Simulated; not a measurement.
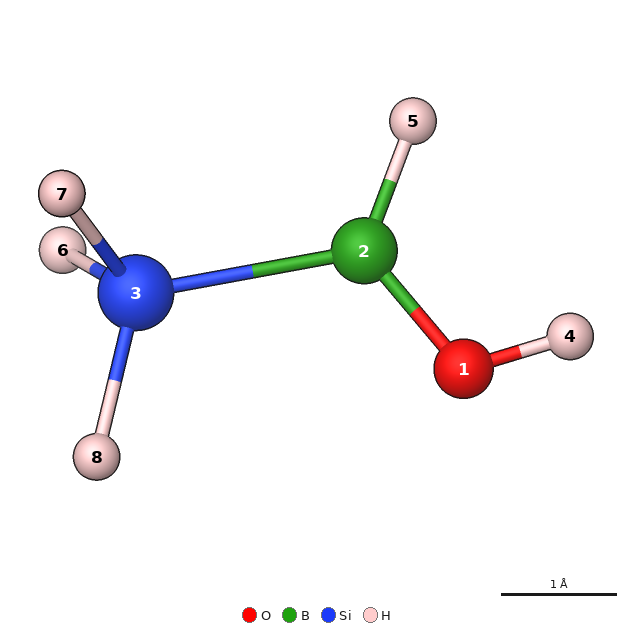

Atoms carry their numbers in the input. Computed geometry: PBE-D4/def2-SVP optimisation. No frequency run is at hand to confirm it as a minimum.

List the bonds and their lengths.

| bond | length (Å) | order |
| --- | --- | --- |
| O1–B2 | 1.359 | single |
| O1–H4 | 0.976 | single |
| B2–Si3 | 2.034 | single |
| B2–H5 | 1.227 | single |
| Si3–H6 | 1.511 | single |
| Si3–H7 | 1.510 | single |
| Si3–H8 | 1.507 | single |

The run behind this (8 atoms in its input) took 22 s on 2 threads of Arm Neoverse V1. The host was shared, so the time is rough. The program was a development build.
